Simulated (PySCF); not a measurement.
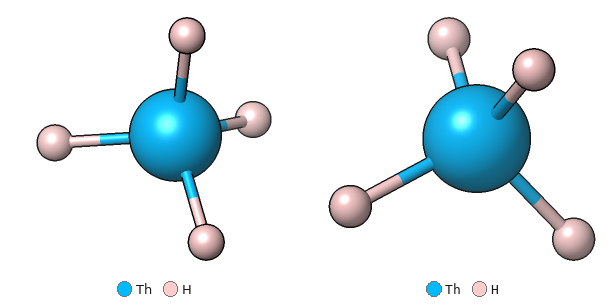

Both panels show the same species.

The species is neutral and a spin singlet. Computed geometry: PBE0/RSC97/def2-TZVP with core potentials optimisation.

Identify the structure.

It has 5 atoms: 1 thorium and 4 hydrogen (ThH₄). The point group is Td. Coordination: 1 Th tetrahedral.

The search tried a few shapes and spins; others may lie lower.

Timing: the calculation behind this (5 atoms in its input) took 16 s on 4 threads (processor not recorded).
